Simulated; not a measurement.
# Bands of 2H-TiI₂ monolayer along high-symmetry lines

2H-TiI₂ monolayer; a = 3.702 Å in the plane. The bands below were taken from a PBE calculation by the program (a plane-wave cutoff of 420 eV and 12 × 12 × 1 k-points). Zero is the top of the valence band.

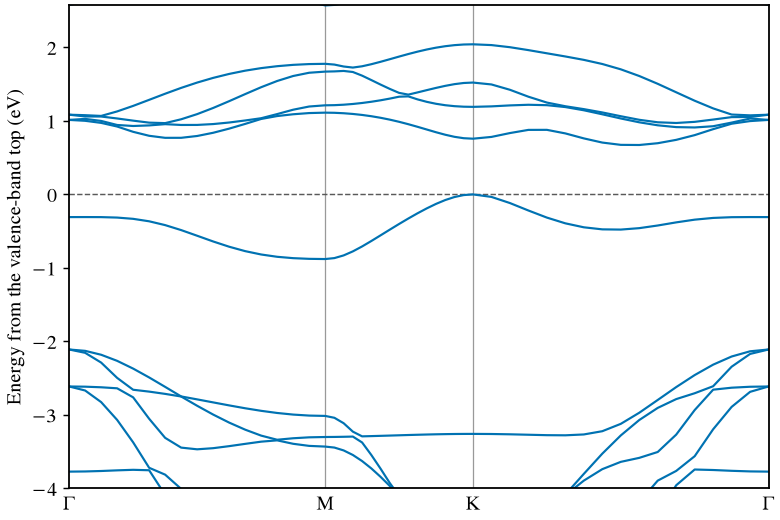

Along this path the valence-band top lies at K and the conduction-band bottom between Γ and K (about 44 % of the way from Γ). The gap between them is 0.67 eV and indirect; the smallest vertical gap is 0.76 eV, at K. The uppermost valence band stands alone and spans 0.9 eV. Spin–orbit coupling is left out.

```
point  highest filled (eV)  lowest empty (eV)  difference (eV)
    Γ                −0.31               1.01             1.32
    M                −0.88               1.11             1.99
    K                 0.00               0.76             0.76
```

The run (SCF, bands and DOS, PBE-D3(BJ), TiI2, 3 atoms, k-mesh 12×12×1, cutoff 420 eV) took 16 s on 2 threads of Arm Neoverse V1, shared host.
